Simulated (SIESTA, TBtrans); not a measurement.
# 9 atomic layers of AlP(001), P-terminated, between Pt(100) leads (relaxed at zero bias, lead layers held): electron transport, part 2 of 3

Aim: how much does the transmission of 9 atomic layers of AlP(001), P-terminated, between Pt(100) leads (relaxed at zero bias, lead layers held) hang on the level of theory, and what does each level cost? The current runs along the third cell vector; the first and last atoms are layers of the leads.

SIESTA 5.4.2 and TBtrans 5.4.2; PBE, numerical atomic orbitals (DZP), PseudoDojo norm-conserving files converted to PSML; other levels are named step by step (the session's first sound run).

So far. Step 2 (Relaxation with the leads held): The path lists 5 of the run's 6 geometries; the energy of the last one is missing from the table. From the first geometry to the last the energy changes by -0.377 eV. Step 3 (Bulk run of the lead): SIESTA lists orbital radii in bohr. The longest on the lead's atoms, 6.39 bohr, is 3.38 Å, so two such orbitals overlap up to 6.77 Å; the nearest atoms of layers two apart are 10.12 Å apart.

## (4) The junction at zero bias, case PBE, DZP, periodic

This step: PBE, numerical atomic orbitals (DZP), PseudoDojo norm-conserving files converted to PSML; periodic run of the junction (SIESTA 5.4.2).

System of this step: 9 atomic layers of AlP(001), P-terminated, between Pt(100) leads as built, then relaxed. The cell holds 35 atoms: 26 Pt, 5 P and 4 Al. Cell: a = 3.970 Å, b = 3.970 Å, c = 37.724 Å, α = 90.0°, β = 90.0°, γ = 90.0°. Regions: left electrode layer, 8 atoms (8 Pt); scattering region, 19 atoms (10 Pt, 5 P and 4 Al); right electrode layer, 8 atoms (8 Pt). The structure's axis is c.

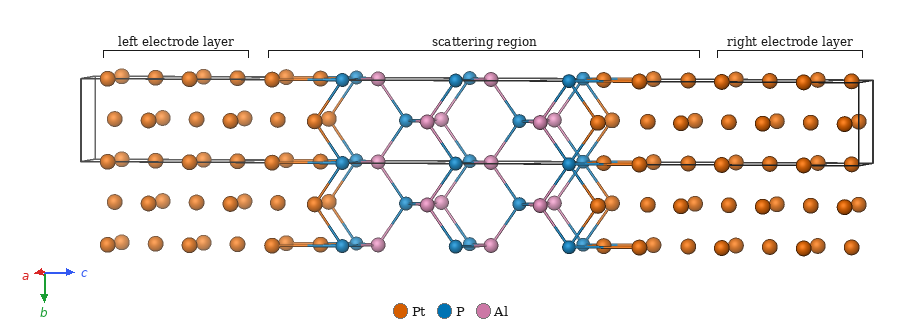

The cell of this step (platinum orange, phosphorus blue, aluminium pink). 1×2×1 cells are drawn. Some periodic images of atoms are drawn too.

The junction runs as a periodic cell, and its Hamiltonian is saved for the transmission.

File DEV.fdf:

```
SystemLabel DEV
NumberOfAtoms 35
NumberOfSpecies 3
%block ChemicalSpeciesLabel
  1 78 Pt
  2 15 P
  3 13 Al
%endblock ChemicalSpeciesLabel
LatticeConstant 1.0 Ang
%block LatticeVectors
  3.970000 0.000000 0.000000
  0.000000 3.970000 0.000000
  0.000000 0.000000 37.724407
%endblock LatticeVectors
AtomicCoordinatesFormat Ang
%block AtomicCoordinatesAndAtomicSpecies
  0.000000 0.000000 0.992500 1
  1.985000 1.985000 0.992500 1
  1.985000 0.000000 2.977500 1
  0.000000 1.985000 2.977500 1
  0.000000 0.000000 4.962500 1
  1.985000 1.985000 4.962500 1
  1.985000 0.000000 6.947500 1
  0.000000 1.985000 6.947500 1
  0.000000 0.000000 8.969045 1
  1.985000 1.985000 8.902885 1
  1.985000 0.000000 10.975558 1
  -0.000000 1.985000 11.035753 1
  0.000000 0.000000 12.371906 2
  1.985000 -0.000000 13.766589 3
  1.985000 1.985000 15.120761 2
  0.000000 1.985000 16.497083 3
  0.000000 0.000000 17.869691 2
  1.985000 0.000000 19.242191 3
  1.985000 1.985000 20.618576 2
  0.000000 1.985000 21.973062 3
  -0.000000 0.000000 23.369405 2
  1.985000 -0.000000 24.707514 1
  0.000000 1.985000 24.767337 1
  -0.000000 -0.000000 26.779532 1
  1.985000 1.985000 26.847617 1
  1.985000 -0.000000 28.809513 1
  0.000000 1.985000 28.794954 1
  0.000000 0.000000 30.776907 1
  1.985000 1.985000 30.776907 1
  1.985000 0.000000 32.761907 1
  0.000000 1.985000 32.761907 1
  0.000000 0.000000 34.746907 1
  1.985000 1.985000 34.746907 1
  1.985000 0.000000 36.731907 1
  0.000000 1.985000 36.731907 1
%endblock AtomicCoordinatesAndAtomicSpecies
XC.Functional GGA
XC.Authors PBE
PAO.BasisSize DZP
PAO.EnergyShift 0.01 Ry
PAO.SplitNorm 0.15
Mesh.Cutoff 300 Ry
ElectronicTemperature 300 K
Spin non-polarized
MaxSCFIterations 200
SCF.MustConverge true
SCF.DM.Tolerance 0.0001
SCF.H.Tolerance 0.001 eV
SCF.Mixer.Method Pulay
SCF.Mixer.Weight 0.05
SCF.Mixer.History 10
WriteMullikenPop 1
%block kgrid.MonkhorstPack
  8 0 0 0.0
  0 8 0 0.0
  0 0 2 0.0
%endblock kgrid.MonkhorstPack
%block TS.Elecs
  Left
  Right
%endblock TS.Elecs
%block TS.Elec.Left
  HS ELEC.TSHS
  DM-init bulk
  chemical-potential Left
  semi-inf-direction -A3
  electrode-position 1
  bulk true
  Eta 0.0001 eV
  Out-of-core false
  tbt.Out-of-core false
%endblock TS.Elec.Left
%block TS.Elec.Right
  HS ELEC.TSHS
  DM-init bulk
  chemical-potential Right
  semi-inf-direction +A3
  electrode-position end -1
  bulk true
  Eta 0.0001 eV
  Out-of-core false
  tbt.Out-of-core false
%endblock TS.Elec.Right
%block TS.ChemPots
  Left
  Right
%endblock TS.ChemPots
%block TS.ChemPot.Left
  mu V/2
  contour.eq
    begin
      C-Left
      T-Left
    end
%endblock TS.ChemPot.Left
%block TS.Contour.C-Left
  part circle
  from -120.0 eV + V/2 to -10 kT + V/2
  points 40
  method g-legendre
%endblock TS.Contour.C-Left
%block TS.Contour.T-Left
  part tail
  from prev to inf
  points 10
  method g-fermi
%endblock TS.Contour.T-Left
%block TS.ChemPot.Right
  mu -V/2
  contour.eq
    begin
      C-Right
      T-Right
    end
%endblock TS.ChemPot.Right
%block TS.Contour.C-Right
  part circle
  from -120.0 eV - V/2 to -10 kT - V/2
  points 40
  method g-legendre
%endblock TS.Contour.C-Right
%block TS.Contour.T-Right
  part tail
  from prev to inf
  points 10
  method g-fermi
%endblock TS.Contour.T-Right
TS.Elecs.Neglect.Principal true
TS.Contours.Eq.Pole 2.5 eV
%block TS.Contours.nEq
  neq
%endblock TS.Contours.nEq
%block TS.Contour.nEq.neq
  part line
  from -|V|/2 - 5 kT to |V|/2 + 5 kT
  delta 0.02 eV
  method mid-rule
%endblock TS.Contour.nEq.neq
Diag.ParallelOverK true
SaveElectrostaticPotential true
DM.UseSaveDM true
SolutionMethod diagon
TS.HS.Save true
```

Command:

```console
$ OMP_NUM_THREADS=1 mpirun -n 4 siesta DEV.fdf > periodic.scf0.out
```

What it wrote:

```text
[set-up: chosen lines alone; mixer, timer, moment and ruler lines and repeats of a warning are left out throughout]
                           *  WELCOME TO SIESTA  *
reinit: Reading from file DEV.fdf
reinit: System Label: DEV
Semicore shell(s) with  8 electrons included in the valence for Pt
# WARNING: This information might be incomplete!
siesta: System type = bulk
initatomlists: Number of atoms, orbitals, and projectors:     35   611   994
redata: Spin configuration                          = none
redata: Mesh Cutoff                                 =   300.0000 Ry
redata: Max. number of SCF Iter                     =      200
Total number of electrons:   505.000000
siesta: k-grid: Number of k-points = 77
Attempting to read DM from file... Failed...
InitMesh: MESH = 48 x 48 x 400 = 921600
InitMesh: Mesh cutoff (required, used) =   300.000   310.726 Ry
[...]
iscf     Eharris(eV)        E_KS(eV)     FreeEng(eV)     dDmax    Ef(eV) dHmax(eV)
   scf:    1   -75634.610832   -87595.001244   -87595.090392  1.060244 -0.004100546.070370
   scf:    2   358774.717568    40885.254370    40885.228625 37.186963 -2.847277**********
   scf:    3  -107767.745397   -89229.483891   -89229.541191 37.325167 -1.680098460.276490
   scf:    4   -92836.260440   -92664.965562   -92665.051758  0.685772 -1.688741214.407507
   scf:    5   -92211.158612   -92877.556956   -92877.629026  0.307393 -1.634685168.955898
   scf:    6   -93527.593295   -93503.928192   -93504.011647  0.272827 -1.561671 28.628640
   scf:    7   -93527.602546   -93525.374042   -93525.470441  0.101774 -1.574531 17.627541
   scf:    8   -93516.414775   -93531.528397   -93531.629004  0.129919 -1.698222 18.198899
   scf:    9   -93473.666925   -93516.021257   -93516.127803  0.151687 -1.908547 34.487496
   scf:   10   -93260.107081   -93481.369092   -93481.474386  0.178742 -1.954926 67.683927
   scf:   11   -93489.599227   -93550.347134   -93550.454034  0.212812 -2.463036 22.753921
   scf:   12   -93551.247333   -93552.229748   -93552.334173  0.048420 -2.425738 22.417661
   scf:   13   -93553.358717   -93558.433411   -93558.540866  0.082424 -2.504384  8.673625
   scf:   14   -93563.817095   -93562.529723   -93562.636742  0.046898 -2.572993  4.207483
   scf:   15   -93561.213706   -93562.453678   -93562.559534  0.038109 -2.527907  3.546938
   scf:   16   -93561.431659   -93562.100751   -93562.208319  0.033630 -2.627138  5.700808
   scf:   17   -93561.841164   -93562.783077   -93562.889247  0.023981 -2.631644  2.940667
   scf:   18   -93562.994167   -93562.946321   -93563.052872  0.004498 -2.633714  0.503528
   scf:   19   -93562.948599   -93562.951982   -93563.058631  0.001013 -2.635336  0.233116
   scf:   20   -93562.951623   -93562.952314   -93563.058960  0.000733 -2.637169  0.217389
   scf:   21   -93562.954223   -93562.953544   -93563.060223  0.000878 -2.639315  0.098924
   scf:   22   -93562.955968   -93562.954854   -93563.061642  0.001076 -2.641298  0.074154
   scf:   23   -93562.956860   -93562.956027   -93563.063024  0.001503 -2.642532  0.033714
   scf:   24   -93562.956442   -93562.956269   -93563.063312  0.000564 -2.642259  0.024027
   scf:   25   -93562.956245   -93562.956265   -93563.063323  0.000247 -2.642972  0.022125
   scf:   26   -93562.956445   -93562.956374   -93563.063512  0.000580 -2.643730  0.025670
   scf:   27   -93562.956364   -93562.956381   -93563.063542  0.000211 -2.644232  0.023721
   scf:   28   -93562.956311   -93562.956356   -93563.063568  0.000475 -2.645371  0.028554
   scf:   29   -93562.956346   -93562.956351   -93563.063570  0.000066 -2.645573  0.027669
   scf:   30   -93562.956324   -93562.956341   -93563.063573  0.000200 -2.646257  0.024762
   scf:   31   -93562.956322   -93562.956335   -93563.063581  0.000082 -2.646550  0.018391
   scf:   32   -93562.956331   -93562.956333   -93563.063589  0.000087 -2.646760  0.015043
   scf:   33   -93562.956334   -93562.956338   -93563.063617  0.000402 -2.647184  0.002502
   scf:   34   -93562.956325   -93562.956332   -93563.063620  0.000131 -2.647333  0.001946
   scf:   35   -93562.956325   -93562.956329   -93563.063620  0.000069 -2.647404  0.001420
   scf:   36   -93562.956327   -93562.956328   -93563.063620  0.000020 -2.647429  0.000770
SCF Convergence by DM+H criterion
max |DM_out - DM_in|         :     0.0000202047
max |H_out - H_in|      (eV) :     0.0007697671
SCF cycle converged after 36 iterations
[...]
siesta: E_KS(eV) =           -93562.9563
[...]
Max    0.254385    constrained
[...]
siesta: Final energy (eV):
siesta:  Band Struct. =  -15791.213963
siesta:       Kinetic =   26770.707646
siesta:       Hartree =  286620.045022
siesta:         Edftu =       0.000000
siesta:       Eso     =       0.000000
siesta:    Ext. field =       0.000000
siesta:         Exch. =  -16135.287757
siesta:         Corr. =   -1065.763228
siesta:     Bulk bias =       0.000000
siesta:   Exch.-corr. =  -17201.050985
siesta:  Ion-electron = -603334.274640
siesta:       Ion-ion =  213581.616629
siesta:       Ekinion =       0.000000
siesta: D3 dispersion =       0.000000
siesta:         Total =  -93562.956328
siesta:         Fermi =      -2.647429
[...]
WARNING: BASIS_ENTHALPY and BASIS_HARRIS_ENTHALPY files are deprecated. They will be removed in future releases.
[...]
Job completed
Job completed
```

It took 13 min on 4 MPI ranks of Arm Neoverse V1, shared host; peak memory 1.5 GiB.

Numbers from this step:

```
free energy  : -93563.0636 eV
Fermi energy : -2.647 eV
orbitals     : 611
lead step    : 0.01197 eV
```

This run is periodic; the leads' self-energies come in only at the next step. Counted from each run's Fermi level, the end layer's on-site energies lie 0.012 eV from those of the bulk electrode, a small step on average.

## (5) Transmission at zero bias, case PBE, DZP, periodic

This step: PBE, numerical atomic orbitals (DZP), PseudoDojo norm-conserving files converted to PSML; Hamiltonian of the periodic cell between leads' self-energies (TBtrans 5.4.2).

T(E) comes from the Green function of the saved Hamiltonian with both leads attached, energy by energy.

File TBT.fdf:

```
TS.Voltage 0 eV
TBT.HS DEV.TSHS
%block TBT.k
  14 0 0 0.0
  0 14 0 0.0
  0 0 1 0.0
%endblock TBT.k
%block TBT.Contour.line
  from -1.02 eV to 1.02 eV
  delta 0.04 eV
  method mid-rule
%endblock TBT.Contour.line
TBT.T.Bulk true
TBT.DOS.Gf true
TBT.T.Eig 0
TBT.Elecs.Eta 0.0001 eV
%include DEV.fdf
```

Command:

```console
$ OMP_NUM_THREADS=1 mpirun -n 4 tbtrans TBT.fdf > periodic.tbt0.out
```

What it wrote:

```text
[set-up: chosen lines alone; mixer, timer, moment and ruler lines and repeats of a warning are left out throughout]
                           *  WELCOME TO TBtrans  *
reinit: Reading from file TBT.fdf
reinit: System Label: DEV
tbt: Number of transport k-points = 100
tbt: Electronic temperature (reference)             =  300.0000 K
tbt: No applied bias
tbt:           >> Electrodes <<
tbt: >> Left
tbt:   Chemical shift                               =    0.000000 eV
tbt:   Electronic temperature                       =  300.000000 K
tbt:   Electrode self-energy imaginary Eta          =  0.1000E-03 eV
tbt: >> Right
tbt:   Chemical shift                               =    0.000000 eV
tbt:   Electronic temperature                       =  300.000000 K
tbt:   Electrode self-energy imaginary Eta          =  0.1000E-03 eV
ts:              >> TBtrans contour <<
 Left principal cell is perfect!
 Right principal cell is perfect!
Region (19): [A]-device
  [ 9 -- 27 ]
  [ 1 -- 8 ]
  [ 9 -- 14 ]
  [ 28 -- 35 ]
  [ 20 -- 27 ]
Region (4): [TRI] device region
tbt: [memory] sum of electrode and sparse: 13.892 MB
tbt: Estimated file size of DEV.TBT.nc: 11.956 MB
[...]
Currents (ensure entire Fermi function window):
Left -> Right, V [V] / I [A]:  0.00000     V /  0.00000     A
Left -> Right, V [V] / P [W]:  0.00000     V /  0.00000     W
```

Run time: 9.2 min. Hardware: 4 MPI ranks; peak memory 0.24 GiB.

This step gave:

```
transmission at the Fermi level : 0.02147
open channels of the lead       : 4.118
conductance                     : 0.02305 G₀
conductance per area            : 1.13e13 S/m²
```

One spin. Table of transmission by energy, zero at the Fermi level:

| energy (eV) | transmission |
| --- | --- |
| -1.000 | 0.0129 |
| -0.960 | 0.0186 |
| -0.800 | 0.00876 |
| -0.600 | 0.00762 |
| -0.400 | 0.00849 |
| -0.200 | 0.0146 |
| 0.000 | 0.0215 |
| 0.160 | 0.0376 |
| 0.200 | 0.0356 |
| 0.320 | 0.0488 |
| 0.400 | 0.0192 |
| 0.600 | 0.0129 |
| 0.800 | 0.0221 |
| 0.880 | 0.0578 |
| 1.000 | 0.0335 |

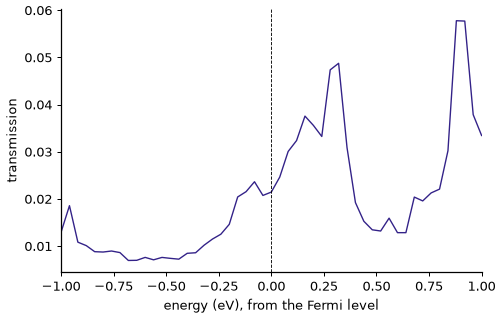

Transmission against energy.

At the mean Fermi level; k in fractions of b1, b2. Transmission by k, the first 40 of 100 rows:

| k1 | k2 | weight | t |
| --- | --- | --- | --- |
| -0.4286 | 0 | 0.0102 | 0.006574 |
| -0.3571 | 0 | 0.0102 | 0.00633 |
| -0.2857 | 0 | 0.0102 | 0.008064 |
| -0.2143 | 0 | 0.0102 | 0.008819 |
| -0.1429 | 0 | 0.0102 | 0.02142 |
| -0.07143 | 0 | 0.0102 | 0.04952 |
| 0 | 0 | 0.005102 | 0.07964 |
| 0.5 | 0 | 0.005102 | 0.008004 |
| -0.4286 | 0.07143 | 0.0102 | 0.01607 |
| -0.3571 | 0.07143 | 0.0102 | 0.02464 |
| -0.2857 | 0.07143 | 0.0102 | 0.02304 |
| -0.2143 | 0.07143 | 0.0102 | 0.01375 |
| -0.1429 | 0.07143 | 0.0102 | 8.52e-4 |
| -0.07143 | 0.07143 | 0.0102 | 0.01414 |
| 0 | 0.07143 | 0.0102 | 0.04572 |
| 0.07143 | 0.07143 | 0.0102 | 0.01414 |
| 0.1429 | 0.07143 | 0.0102 | 8.52e-4 |
| 0.2143 | 0.07143 | 0.0102 | 0.01375 |
| 0.2857 | 0.07143 | 0.0102 | 0.02304 |
| 0.3571 | 0.07143 | 0.0102 | 0.02464 |
| 0.4286 | 0.07143 | 0.0102 | 0.01607 |
| 0.5 | 0.07143 | 0.0102 | 0.009682 |
| -0.4286 | 0.1429 | 0.0102 | 0.003879 |
| -0.3571 | 0.1429 | 0.0102 | 0.005752 |
| -0.2857 | 0.1429 | 0.0102 | 0.01481 |
| -0.2143 | 0.1429 | 0.0102 | 0.00745 |
| -0.1429 | 0.1429 | 0.0102 | 0.1188 |
| -0.07143 | 0.1429 | 0.0102 | 9.02e-4 |
| 0 | 0.1429 | 0.0102 | 0.01935 |
| 0.07143 | 0.1429 | 0.0102 | 9.02e-4 |
| 0.1429 | 0.1429 | 0.0102 | 0.1188 |
| 0.2143 | 0.1429 | 0.0102 | 0.00745 |
| 0.2857 | 0.1429 | 0.0102 | 0.01481 |
| 0.3571 | 0.1429 | 0.0102 | 0.005752 |
| 0.4286 | 0.1429 | 0.0102 | 0.003879 |
| 0.5 | 0.1429 | 0.0102 | 0.001093 |
| -0.4286 | 0.2143 | 0.0102 | 0.006923 |
| -0.3571 | 0.2143 | 0.0102 | 0.00233 |
| -0.2857 | 0.2143 | 0.0102 | 0.01262 |
| -0.2143 | 0.2143 | 0.0102 | 0.01591 |

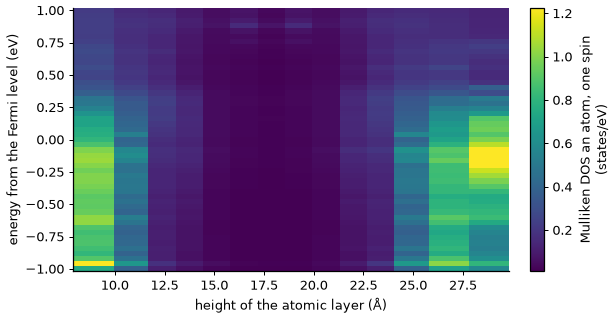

Mulliken DOS an atom, one spin over height of the atomic layer and energy from the Fermi level.

One spin. Open channels of the lead against energy, zero at the Fermi level:

| energy (eV) | open channels of the lead |
| --- | --- |
| -1.000 | 3.94 |
| -0.880 | 3.98 |
| -0.760 | 3.92 |
| -0.640 | 4.12 |
| -0.520 | 4.26 |
| -0.400 | 4.26 |
| -0.280 | 4.67 |
| -0.160 | 4.99 |
| -0.040 | 4.44 |
| 0.000 | 4.12 |
| 0.040 | 3.74 |
| 0.160 | 2.80 |
| 0.280 | 2.37 |
| 0.400 | 1.86 |
| 0.520 | 1.58 |
| 0.640 | 1.70 |
| 0.760 | 1.74 |
| 0.880 | 1.70 |
| 1.000 | 1.70 |

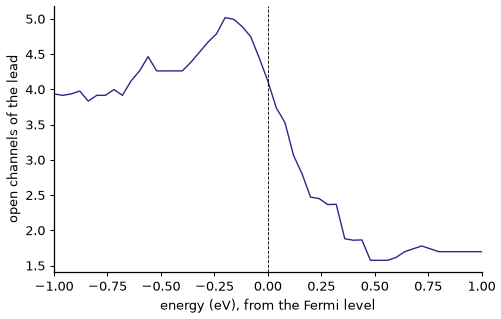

Open channels of the lead against energy.

One spin; device region. Table of density of states, device by energy, zero at the Fermi level; read off at these points:

| energy (eV) | density of states, device (states/eV) |
| --- | --- |
| -1.000 | 6.00 |
| -0.960 | 9.42 |
| -0.880 | 6.25 |
| -0.760 | 6.41 |
| -0.640 | 7.56 |
| -0.600 | 8.07 |
| -0.520 | 7.17 |
| -0.400 | 7.62 |
| -0.280 | 8.35 |
| -0.160 | 9.58 |
| -0.080 | 9.68 |
| -0.040 | 7.94 |
| 0.000 | 7.31 |
| 0.040 | 7.66 |
| 0.160 | 6.87 |
| 0.280 | 5.10 |
| 0.400 | 3.66 |
| 0.520 | 2.60 |
| 0.640 | 2.58 |
| 0.760 | 2.63 |
| 0.880 | 2.86 |
| 1.000 | 2.36 |

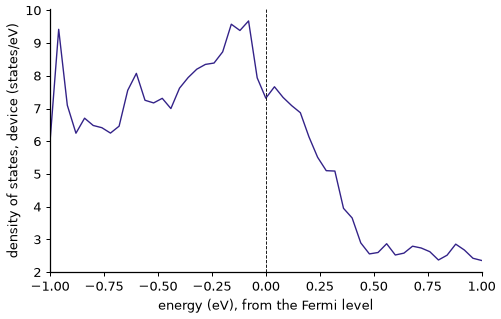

Density of states, device against energy.

The conductance is 0.0231 G0. By hand: With G0 = 2e²/h = 77.48 µS, G = 0.0231 × 77.48 µS = 1.79 µS, a resistance of 560 kΩ a cell. Per area that is a resistance of 0.0882 Ω µm². The largest transmission lies at k = (-0.36, 0.36), 0.12.

(Continued in part 3 of 3.)

[Logs are printed without paths, hosts, clocks, repeated set-up lines and the standing remarks that a program may print on its own settings, such as how far it seeks lower states.]

[Hosts, paths, dates, database ids (printed as entryN), source tags and the programs' standing remarks are cut or masked in the printed files.]

[The hand estimate by Mott's formula is printed only where it lies within 25 % of the full integral.]
